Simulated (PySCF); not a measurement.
C3H10N2O2Si2

```xyz
19

C     3.2271    0.0730   -0.0396
O     1.9568    0.2713   -0.6121
C     0.9065   -0.3849    0.0832
C     0.6876    0.1480    1.3985
N     0.4989    0.5897    2.4387
Si   -0.6551   -0.1439   -1.0171
N    -0.7906    1.5543   -1.1853
O    -1.9481   -0.7483   -0.2679
Si   -3.1806   -0.7451    0.7974
H     3.2674    0.4526    0.9876
H     3.4959   -0.9911   -0.0344
H     3.9343    0.6226   -0.6586
H     1.1325   -1.4579    0.1911
H    -0.5187   -0.9789   -2.2086
H     0.0511    2.0894   -1.3258
H    -1.5621    1.9545   -1.6936
H    -3.3756   -2.1637    1.0888
H    -4.3198   -0.1720    0.0799
H    -2.8170    0.0397    1.9703
```

Geometry: GFN2-xTB.

Method: PBE0/pcSseg-1, SCF density, gas phase, non-relativistic (PySCF 2.14.0).

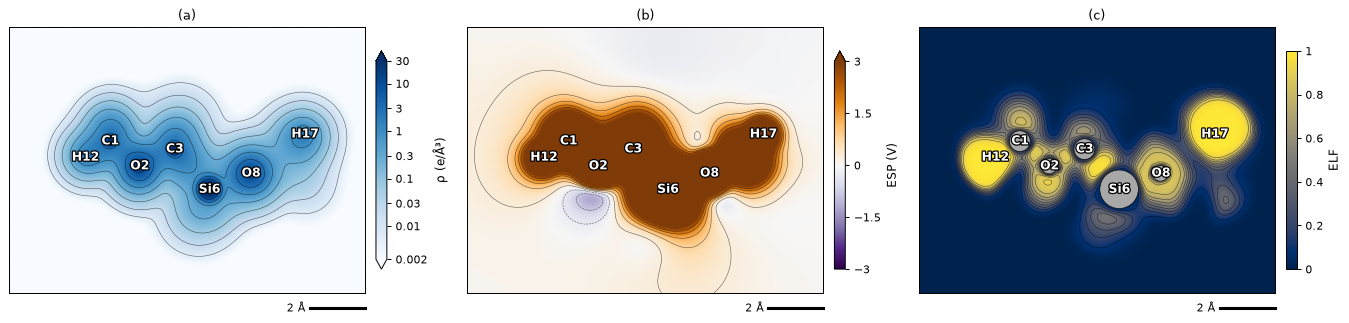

Figure 1. (a) total electron density; (b) molecular electrostatic potential; (c) electron localisation function on the plane of atoms O2, C3 and Si6. Grey discs cover the atomic cores in the ELF map.

> What do the fields say about this system?

- Atoms in the plane: C, O, Si and H.
- C–O (1.41 Å): ρ at the midpoint is about 2.1 e/Å³, with its minimum of 1.8 e/Å³ about 0.5 Å from C; the ELF peaks at about 0.90 between the atoms: a shared but strongly polarised pair.
- Si–O (1.61 Å): ρ is about 1.2 e/Å³ halfway; the ELF peaks at about 0.85 between the atoms, as expected for a short, strongly polar bond.
- C–Si (1.93 Å): the density is about 0.92 e/Å³ at the midpoint; the ELF peaks at about 1 between the atoms (localised, covalent bonding).
- The ELF also peaks beside O8 and O2, away from the bonds: lone-pair regions.
- In this plane, outside the dense part of the molecule, the potential is most negative (−1.2 V) near O2.

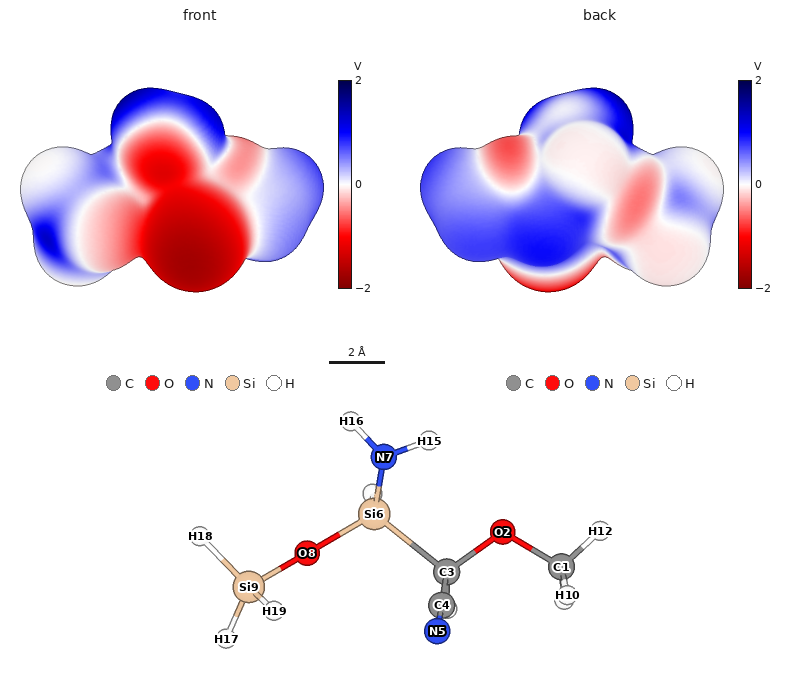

Figure 2. The molecular electrostatic potential painted on the density surface at 0.001 e/bohr³, seen from the front and from behind; red is negative and blue positive. The bare structure is drawn below in the same view.

> Describe the electrostatic potential map.

The most negative region (about −1.7 V) lies over N5, the most positive (about +1.5 V) over H16. N5 is a likely acceptor of a hydrogen bond.

> What dipole moment does the calculation give?

Its dipole moment is 2.93 D.

The PBE0/pcSseg-1 NMR shielding run behind this (19 atoms in its input) took 1.9 min (wall time) on one thread of Arm Neoverse N1, with a peak memory of 0.96 GiB. The host was shared with other jobs, which can slow a run.
